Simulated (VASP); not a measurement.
# From one sheet to two: 1T-ZrSe2 monolayer, part 2 of 6

What are the lattice, gap and band positions of 1T-ZrSe2 monolayer, and what does a second sheet change?

VASP 6.6.1, plane waves and PAW; the level of theory is named at each step.

So far. Step 2 (Relaxing the monolayer): The run ended after 6 ionic steps, 0.070 eV below its first step, once forces and stress met EDIFFG = -0.015.

### 3. A second relaxation

Level of this step: optB86b-vdW; plane waves and PAW (Zr_sv, Se) (VASP).

The plane waves were chosen for the start cell, so the relaxation is repeated from its end.

The input, INCAR:

```
SYSTEM = ZrSe2
PREC = Normal
ENCUT = 350
EDIFF = 1E-06
NELM = 120
ISMEAR = 0
SIGMA = 0.03
LREAL = .FALSE.
ALGO = Normal
GGA = MK
AGGAC = 0
LUSE_VDW = .TRUE.
PARAM1 = 0.1234
PARAM2 = 1
LASPH = .TRUE.
NBANDS = 18
LORBIT = 11
LWAVE = .FALSE.
LCHARG = .FALSE.
KPAR = 4
IBRION = 2
NSW = 30
ISIF = 3
EDIFFG = -0.015
POTIM = 0.4
IDIPOL = 3
LDIPOL = .TRUE.
DIPOL = 0.5 0.5 0.5
LATTICE_CONSTRAINTS = .TRUE. .TRUE. .FALSE.
```

The input, POSCAR:

```
ZrSe2
1.0
    3.7613390248      0.0000000000      0.0000000000
   -1.8806695124      3.2574151477      0.0000000000
    0.0000000000      0.0000000000     22.0000000000
Zr Se
1 2
Direct
    0.0000000000      0.0000000000      0.5000000000
    0.3333333333      0.6666666667      0.4276003722
    0.6666666667      0.3333333333      0.5723996278
```

The input, KPOINTS:

```
Automatic mesh
0
Gamma
9 9 1
0 0 0
```

Potentials, in the order of the species: Zr_sv and Se (PBE family, release 64).

Started as:

```sh
mpirun -np 4 vasp_std
```

What it wrote:

```text
[banner, memory and clock lines left out]
running    4 mpi-ranks, on    1 nodes
 distrk:  each k-point on    1 cores,    4 groups
 distr:  one band on    1 cores,    1 groups

 POSCAR found type information on POSCAR ZrSe
 POSCAR found :  2 types and       3 ions
 [... a notice as in an earlier step ...]

 [... a notice as in an earlier step ...]

 LDA part: xc-table for (Slater+PW92), standard interpolation
 POSCAR, INCAR and KPOINTS ok, starting setup
 FFT: planning ... GRIDC
 FFT: planning ... GRID_SOFT
 FFT: planning ... GRID
 WAVECAR not read
 entering main loop
       N       E                     dE             d eps       ncg     rms          rms(c)
DAV:   1     0.130427544777E+03    0.13043E+03   -0.88986E+03   576   0.744E+02
DAV:   2    -0.115892135172E+01   -0.13159E+03   -0.12963E+03   590   0.192E+02
DAV:   3    -0.152184177411E+02   -0.14059E+02   -0.14023E+02   792   0.542E+01
DAV:   4    -0.154321461772E+02   -0.21373E+00   -0.21338E+00   606   0.739E+00
DAV:   5    -0.154418727750E+02   -0.97266E-02   -0.97232E-02   696   0.106E+00    0.131E+01
DAV:   6    -0.138215865017E+02    0.16203E+01   -0.61998E+00   502   0.128E+01    0.522E+00
DAV:   7    -0.137715220769E+02    0.50064E-01   -0.62414E-01   578   0.396E+00    0.218E+00
DAV:   8    -0.137729637170E+02   -0.14416E-02   -0.89878E-02   602   0.170E+00    0.462E-01
DAV:   9    -0.137713547618E+02    0.16090E-02   -0.94010E-03   644   0.682E-01    0.206E-01
DAV:  10    -0.137701218147E+02    0.12329E-02   -0.14113E-03   652   0.255E-01    0.101E-01
DAV:  11    -0.137697405672E+02    0.38125E-03   -0.71173E-05   634   0.472E-02    0.323E-02
DAV:  12    -0.137687313366E+02    0.10092E-02   -0.39383E-04   604   0.739E-02    0.192E-02
DAV:  13    -0.137683545608E+02    0.37678E-03   -0.16059E-04   586   0.569E-02    0.110E-02
DAV:  14    -0.137682261861E+02    0.12837E-03   -0.54272E-05   458   0.413E-02    0.969E-03
DAV:  15    -0.137682803060E+02   -0.54120E-04   -0.60927E-05   572   0.338E-02    0.177E-03
DAV:  16    -0.137683290150E+02   -0.48709E-04   -0.42834E-06   570   0.809E-03    0.292E-03
DAV:  17    -0.137683679541E+02   -0.38939E-04   -0.23440E-06   476   0.578E-03    0.454E-04
DAV:  18    -0.137683741976E+02   -0.62435E-05   -0.58008E-07   428   0.262E-03    0.298E-04
DAV:  19    -0.137683756430E+02   -0.14453E-05   -0.46005E-07   422   0.230E-03    0.248E-04
DAV:  20    -0.137683755025E+02    0.14051E-06   -0.34141E-08   386   0.777E-04
   1 F= -.13768376E+02 E0= -.13768376E+02  d E =-.137684E+02
 curvature:   0.00 expect dE= 0.000E+00 dE for cont linesearch  0.000E+00
 trial: gam= 0.00000 g(F)=  0.398E-05 g(S)=  0.143E-04 ort = 0.000E+00 (trialstep = 0.100E+01)
 search vector abs. value=  0.182E-04
 reached required accuracy - stopping structural energy minimisation
```

Run time: 1.8 min. Hardware: 4 MPI ranks of Intel Xeon Platinum 8259CL at 2.50GHz (Skylake/Cascade Lake), shared host; peak memory 1.6 GiB; 7.2 min of CPU time.

From OUTCAR (step 3):

```text
  LATTYP: Found a hexagonal cell.
 ALAT       =     3.7613390248
 C/A-ratio  =     5.8489808696

The static configuration has the point symmetry D_3d.

 Found     12 irreducible k-points:

   ENCUT  =  350.0 eV  25.72 Ry    5.07 a.u.   5.74  5.74 33.56*2*pi/ulx,y,z

   NELECT =      24.0000    total number of electrons

 dipolmoment           0.000000      0.000000      0.000000 electrons x Angstroem

 E-fermi :  -2.5835

 k-point     1 :       0.0000    0.0000    0.0000
  band No.  band energies     occupation
    ...
      8      -5.3598      2.00000
      9      -5.3598      2.00000
     10      -4.1010      2.00000
     11      -2.8549      2.00000
     12      -2.8549      2.00000
     13      -1.7728      0.00000
     14      -1.7728      0.00000
     15      -1.2431      0.00000
     16       1.3627      0.00000
     17       1.6058      0.00000
    ...

 k-point     2 :       0.1111   -0.0000    0.0000
  band No.  band energies     occupation
    ...
      8      -5.7065      2.00000
      9      -5.3019      2.00000
     10      -3.7951      2.00000
     11      -3.7827      2.00000
     12      -3.2617      2.00000
     13      -1.7185      0.00000
     14      -1.3278      0.00000
     15      -0.9772      0.00000
     16       0.9510      0.00000
     17       1.5264      0.00000
    ...

Total vdW correction in eV:      4.1217457

  Total        0.0235468      0.0235468     -0.0974372      0.0000000      0.0000000      0.0000000
  in kB        0.1399604      0.1399604     -0.5791582      0.0000000      0.0000000      0.0000000
  external PRESSURE =      -0.0997458 kB  Pullay stress =       0.0000000 kB

  energy-cutoff  :      350.00
  volume of cell :      269.55
      direct lattice vectors                 reciprocal lattice vectors
     3.761339025  0.000000000  0.000000000     0.265862767  0.153495940  0.000000000
    -1.880669512  3.257415148  0.000000000     0.000000000  0.306991880  0.000000000
     0.000000000  0.000000000 22.000000000     0.000000000  0.000000000  0.045454545

 POSITION                                       TOTAL-FORCE (eV/Angst)
 -----------------------------------------------------------------------------------
      0.00000      0.00000     11.00000         0.000000      0.000000      0.000000
     -0.00000      2.17161      9.40721        -0.000000      0.000000     -0.007182
      1.88067      1.08581     12.59279         0.000000     -0.000000      0.007182
 -----------------------------------------------------------------------------------
    total drift:                               -0.000000     -0.000000      0.000000

  FREE ENERGIE OF THE ION-ELECTRON SYSTEM (eV)
  ---------------------------------------------------
  free  energy   TOTEN  =       -13.7683755025 eV

  energy  without entropy=      -13.7683755025  energy(sigma->0) =      -13.76837550

Total vdW correction in eV:      4.1217486

 vacuum level on the upper side and lower side of the slab         2.222         2.222

 total charge
# of ion       s       p       d       tot
------------------------------------------
    1        2.168   6.007   1.465   9.639
    2        1.465   2.399   0.027   3.891
    3        1.465   2.399   0.027   3.891
--------------------------------------------------
tot          5.098  10.805   1.518  17.422

[... 4 parts as in an earlier step ...]

[... 7 further parts left out ...]
```

Little changed from the start: no atom moved by 0.005 Å and no cell edge by 0.1 %.

Numbers from this step:

* electronic cycles: 20
* Fermi energy: -2.583 eV
* gap on the k-mesh: 0.4177 eV

The start already met the threshold, so nothing moved.

### 4. Vacuum level and density of states

A static run writes the electrostatic potential without exchange and correlation (LVHAR), which is flat in the vacuum and gives the level to count from. The dipole correction cancels the field that unlike faces would set up across the vacuum.

The input, INCAR:

```
SYSTEM = ZrSe2
PREC = Normal
ENCUT = 350
EDIFF = 1E-06
NELM = 120
ISMEAR = 0
SIGMA = 0.03
LREAL = .FALSE.
ALGO = Fast
GGA = MK
AGGAC = 0
LUSE_VDW = .TRUE.
PARAM1 = 0.1234
PARAM2 = 1
LASPH = .TRUE.
NBANDS = 18
LORBIT = 11
LWAVE = .FALSE.
LCHARG = .TRUE.
IDIPOL = 3
LDIPOL = .TRUE.
DIPOL = 0.5 0.5 0.5
LVHAR = .TRUE.
LVACPOTAV = .TRUE.
NEDOS = 1500
LELF = .TRUE.
```

POSCAR is that of step 3.

KPOINTS is that of step 3.

The input, KPOINTS_OPT:

```
Line mode
14
Line-mode
Reciprocal
  0.00000000   0.00000000   0.00000000 GAMMA
  0.50000000   0.00000000   0.00000000 M

  0.50000000   0.00000000   0.00000000 M
  0.33333333   0.33333333   0.00000000 K

  0.33333333   0.33333333   0.00000000 K
  0.00000000   0.00000000   0.00000000 GAMMA
```

Started as:

```sh
mpirun -np 4 vasp_std
```

What it wrote:

```text
[banner, memory and clock lines left out]
running    4 mpi-ranks, on    1 nodes
 distrk:  each k-point on    4 cores,    1 groups
 distr:  one band on    1 cores,    4 groups

 POSCAR found type information on POSCAR ZrSe
 POSCAR found :  2 types and       3 ions
 [... a notice as in an earlier step ...]

 [... a notice as in an earlier step ...]

 LDA part: xc-table for (Slater+PW92), standard interpolation
|                                                                             |
|           W    W    AA    RRRRR   N    N  II  N    N   GGGG   !!!           |
|           W    W   A  A   R    R  NN   N  II  NN   N  G    G  !!!           |
|           W    W  A    A  R    R  N N  N  II  N N  N  G       !!!           |
|           W WW W  AAAAAA  RRRRR   N  N N  II  N  N N  G  GGG   !            |
|           WW  WW  A    A  R   R   N   NN  II  N   NN  G    G                |
|           W    W  A    A  R    R  N    N  II  N    N   GGGG   !!!           |
|                                                                             |
|     The number of bands has been changed from the values supplied in        |
|     The orbitals not found in the WAVECAR file will be initialized with     |
|     random numbers, which is usually adequate. For correlated               |
|     calculations, however, you should redo the groundstate calculation.     |
|     I found NBANDS = 18. Now, NBANDS = 20.                                  |
|                                                                             |

 POSCAR, INCAR and KPOINTS ok, starting setup
 FFT: planning ... GRIDC
 FFT: planning ... GRID_SOFT
 FFT: planning ... GRID
 WAVECAR not read
 entering main loop
       N       E                     dE             d eps       ncg     rms          rms(c)
DAV:   1     0.117010262195E+03    0.11701E+03   -0.90305E+03   648   0.672E+02
DAV:   2    -0.221579905246E+01   -0.11923E+03   -0.11600E+03   668   0.174E+02
DAV:   3    -0.151756331485E+02   -0.12960E+02   -0.12909E+02   856   0.465E+01
DAV:   4    -0.154300241167E+02   -0.25439E+00   -0.25357E+00   668   0.700E+00
DAV:   5    -0.154418493208E+02   -0.11825E-01   -0.11820E-01   764   0.112E+00    0.131E+01
RMM:   6    -0.138101418284E+02    0.16317E+01   -0.28669E+00   576   0.812E+00    0.534E+00
RMM:   7    -0.137632166759E+02    0.46925E-01   -0.66167E-01   634   0.346E+00    0.194E+00
RMM:   8    -0.137695765832E+02   -0.63599E-02   -0.17245E-01   713   0.183E+00    0.387E-01
RMM:   9    -0.137719916213E+02   -0.24150E-02   -0.65197E-02   725   0.962E-01    0.429E-01
RMM:  10    -0.137689883891E+02    0.30032E-02   -0.20129E-02   686   0.719E-01    0.175E-01
RMM:  11    -0.137686824598E+02    0.30593E-03   -0.10497E-02   740   0.463E-01    0.197E-01
RMM:  12    -0.137684049099E+02    0.27755E-03   -0.38875E-03   742   0.293E-01    0.356E-02
RMM:  13    -0.137682796699E+02    0.12524E-03   -0.18221E-03   799   0.169E-01    0.164E-02
RMM:  14    -0.137681405485E+02    0.13912E-03   -0.68599E-04   774   0.119E-01    0.319E-02
RMM:  15    -0.137682056099E+02   -0.65061E-04   -0.34450E-04   807   0.656E-02    0.894E-03
RMM:  16    -0.137682023204E+02    0.32895E-05   -0.15864E-04   769   0.520E-02    0.116E-02
RMM:  17    -0.137683283132E+02   -0.12599E-03   -0.10400E-04   782   0.389E-02    0.443E-03
RMM:  18    -0.137683452724E+02   -0.16959E-04   -0.42664E-05   742   0.223E-02    0.131E-03
RMM:  19    -0.137683636977E+02   -0.18425E-04   -0.18881E-05   684   0.151E-02    0.379E-03
WARNING in EDDRMM: call to ZHEGV failed, returncode =   6  3      4
RMM:  20    -0.137683741114E+02   -0.10414E-04   -0.89599E-06   642   0.115E-02    0.223E-03
RMM:  21    -0.137683751215E+02   -0.10101E-05   -0.46216E-06   571   0.773E-03    0.246E-03
RMM:  22    -0.137683753859E+02   -0.26440E-06   -0.20924E-06   550   0.617E-03
|                                                                             |
|           W    W    AA    RRRRR   N    N  II  N    N   GGGG   !!!           |
|           W    W   A  A   R    R  NN   N  II  NN   N  G    G  !!!           |
|           W    W  A    A  R    R  N N  N  II  N N  N  G       !!!           |
|           W WW W  AAAAAA  RRRRR   N  N N  II  N  N N  G  GGG   !            |
|           WW  WW  A    A  R   R   N   NN  II  N   NN  G    G                |
|           W    W  A    A  R    R  N    N  II  N    N   GGGG   !!!           |
|                                                                             |
|     Did not find any points to average over, which means that no vacuum     |
|     field-free region was found. Please increase the size of  your cell     |
|     in the dimension of the dipole correction to obtain accurate            |
|     workfunction values.                                                    |
|                                                                             |

   1 F= -.13768375E+02 E0= -.13768375E+02  d E =-.802138E-14
 Start KPOINTS_OPT (optional k-point list driver)
k-point batch [1-12\42]
       N       E                     dE             ncg
DAV:   1    -0.311614536302E+04   -0.58482E+04      608
DAV:   2    -0.469310740023E+04   -0.15770E+04      648
DAV:   3    -0.488279383989E+04   -0.18969E+03      864
DAV:   4    -0.488950365727E+04   -0.67098E+01      664
DAV:   5    -0.488971680559E+04   -0.21315E+00      716
DAV:   6    -0.488972072419E+04   -0.39186E-02      700
DAV:   7    -0.488972081454E+04   -0.90348E-04      724
DAV:   8    -0.488972081575E+04   -0.12173E-05      624
DAV:   9    -0.488972081578E+04   -0.28733E-07      440
[...]
k-point batch [37-42\42]
       N       E                     dE             ncg
DAV:   1     0.164268970802E+04   -0.17819E+04      288
DAV:   2     0.696531075551E+03   -0.94616E+03      336
DAV:   3     0.595108836918E+03   -0.10142E+03      404
DAV:   4     0.592994205458E+03   -0.21146E+01      332
DAV:   5     0.592907140465E+03   -0.87065E-01      360
DAV:   6     0.592906278642E+03   -0.86182E-03      352
DAV:   7     0.592906260760E+03   -0.17882E-04      352
DAV:   8     0.592906260509E+03   -0.25037E-06      328
```

Run time: 63 s. Hardware: 4 MPI ranks; peak memory 0.98 GiB.

OUTCAR, selected parts (step 4):

```text
The static configuration has the point symmetry D_3d.

 Found     12 irreducible k-points:

   k-points           NKPTS =     12   k-points in BZ     NKDIM =     12   number of bands    NBANDS=     20

   NELECT =      24.0000    total number of electrons

 E-fermi :  -2.7057

 k-point     1 :       0.0000    0.0000    0.0000
  band No.  band energies     occupation
    ...
      8      -5.3598      2.00000
      9      -5.3598      2.00000
     10      -4.1009      2.00000
     11      -2.8548      2.00000
     12      -2.8548      2.00000
     13      -1.7728      0.00000
     14      -1.7728      0.00000
     15      -1.2431      0.00000
     16       1.3612      0.00000
     17       1.6058      0.00000
    ...

 k-point     2 :       0.1111   -0.0000    0.0000
  band No.  band energies     occupation
    ...
      8      -5.7065      2.00000
      9      -5.3018      2.00000
     10      -3.7950      2.00000
     11      -3.7827      2.00000
     12      -3.2617      2.00000
     13      -1.7186      0.00000
     14      -1.3279      0.00000
     15      -0.9773      0.00000
     16       0.9509      0.00000
     17       1.5264      0.00000
    ...

Total vdW correction in eV:      4.1217402

  Total        0.0221639      0.0221639     -0.0983824      0.0000000      0.0000000     -0.0000000
  in kB        0.1317405      0.1317405     -0.5847762      0.0000000      0.0000000     -0.0000000
  external PRESSURE =      -0.1070984 kB  Pullay stress =       0.0000000 kB

 POSITION                                       TOTAL-FORCE (eV/Angst)
 -----------------------------------------------------------------------------------
      0.00000      0.00000     11.00000        -0.000000      0.000000      0.000000
     -0.00000      2.17161      9.40721         0.000000      0.000000     -0.007232
      1.88067      1.08581     12.59279        -0.000000     -0.000000      0.007232
 -----------------------------------------------------------------------------------
    total drift:                               -0.000000      0.000000      0.000000

  FREE ENERGIE OF THE ION-ELECTRON SYSTEM (eV)
  ---------------------------------------------------
  free  energy   TOTEN  =       -13.7683753859 eV

  energy  without entropy=      -13.7683753859  energy(sigma->0) =      -13.76837539

Total vdW correction in eV:      4.1217566

 vacuum level on the upper side and lower side of the slab         2.825         2.825

[... 9 parts as in an earlier step ...]

[... 5 further parts left out ...]
```

Numbers from this step:

```
electronic cycles                                 : 22
Fermi energy                                      : -2.706 eV
least gap on mesh and path                        : 0.3945 eV
least direct gap on mesh and path                 : 1.082 eV
vacuum levels                                     : 2.825, 2.825 eV
ionisation potentials of the upper and lower face : 5.680, 5.680 eV
electron affinities of the upper and lower face   : 5.285, 5.285 eV
```

The electronic bands at the labelled points (eV, zero at the valence-band top; v1 is the highest filled band, c1 the lowest empty one):

| point | v4 | v3 | v2 | v1 | c1 | c2 | c3 | c4 |
| --- | --- | --- | --- | --- | --- | --- | --- | --- |
| Γ | -2.50 | -1.25 | 0.00 | 0.00 | 1.08 | 1.08 | 1.61 | 4.22 |
| M | -2.63 | -2.47 | -1.56 | -1.05 | 0.39 | 2.60 | 3.00 | 4.74 |
| K | -3.47 | -2.18 | -2.18 | -2.03 | 1.88 | 2.38 | 2.38 | 4.39 |
| Γ | -2.50 | -1.25 | 0.00 | 0.00 | 1.08 | 1.08 | 1.61 | 4.22 |

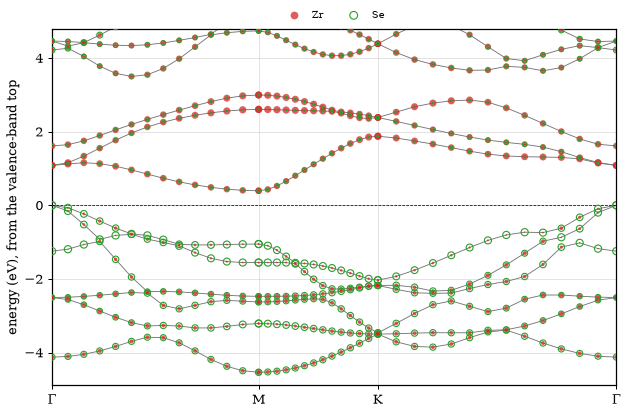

Electronic bands along the path; dots are coloured as in the legend, and their area grows with the weight.

Zero at the Fermi level. The planar average of the electrostatic potential by height:

| height (Å) | planar average of the electrostatic potential (eV) |
| --- | --- |
| 0 | 5.53 |
| 1 | 5.53 |
| 2 | 5.53 |
| 3 | 5.53 |
| 4 | 5.53 |
| 5 | 5.53 |
| 6 | 5.53 |
| 7 | 5.50 |
| 8 | 4.89 |
| 9 | -4.52 |
| 10 | -6.08 |
| 11 | -13.4 |
| 12 | -6.08 |
| 13 | -4.52 |
| 14 | 4.89 |
| 15 | 5.50 |
| 16 | 5.53 |
| 17 | 5.53 |
| 18 | 5.53 |
| 19 | 5.53 |
| 20 | 5.53 |
| 21 | 5.53 |

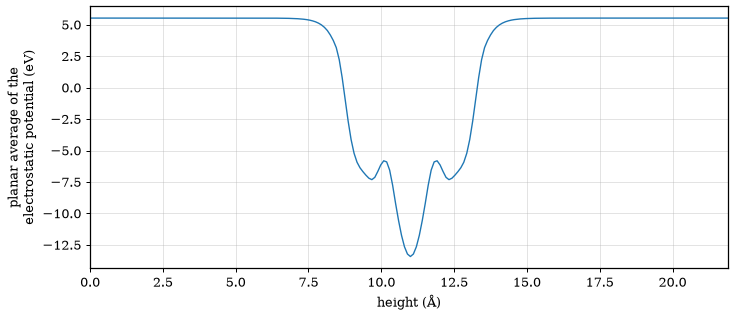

Planar average of the electrostatic potential, plotted against height.

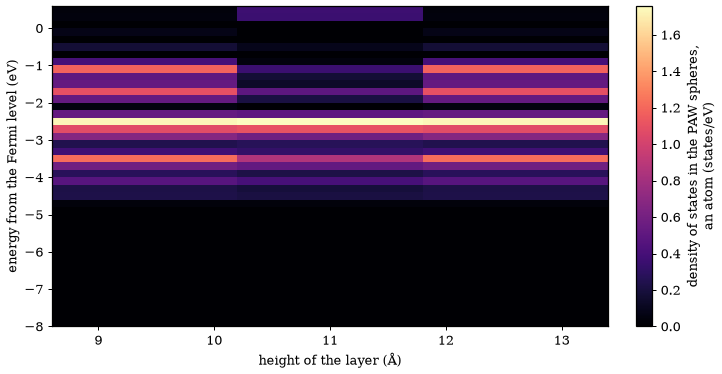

Density of states in the PAW spheres, an atom over height of the layer and energy from the Fermi level.

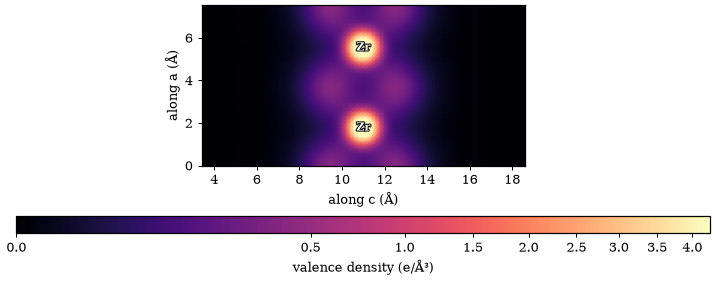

Valence density in the ca plane at fractional y = 0.000, with atoms of Zr within 0.2 Å of it. It is the smooth field of the valence electrons, not physical close to the nuclei. The map starts off the cell's origin, so that atoms lie inside it. The colour scale is stretched toward low values. The far vacuum is left out of the map.

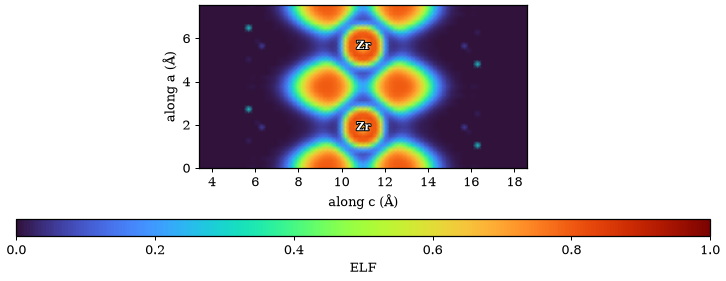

ELF in the ca plane at fractional y = 0.000, with atoms of Zr within 0.2 Å of it. It is the smooth field of the valence electrons, not physical close to the nuclei. The map starts off the cell's origin, so that atoms lie inside it. The far vacuum is left out of the map.

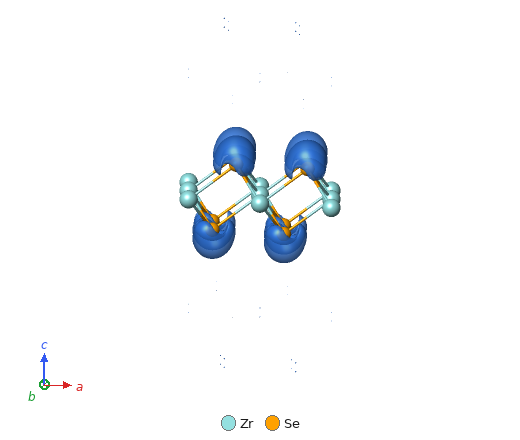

Surface of ELF = 0.85. 2×2×1 cells are drawn.

The map of layer states is cut here 0.5 eV above the Fermi level, so it leaves out the states above that.

The vacuum level lies 5.68 eV above the highest filled level at the upper face; both faces agree, as the slab has next to no dipole.

The program found no field-free point at its default tolerance, but its printed level agrees with the flat part of the planar average.

[end of part 2 of 6]

[Lines on the potential files, build, host, timing and source positions are cut from VASP's logs without a mark.]

[Logs are printed without paths, hosts, clocks, repeated set-up lines and the standing remarks that a program may print on its own settings, such as how far it seeks lower states.]

[Hosts, paths, dates, database ids (printed as entryN), source tags and the programs' standing remarks are cut or masked in the printed files.]

[Runs that stopped without an error message from VASP are left out.]

[In band tables of VASP the shares of atoms and orbitals are scaled to a sum of 1 inside the atoms' spheres.]
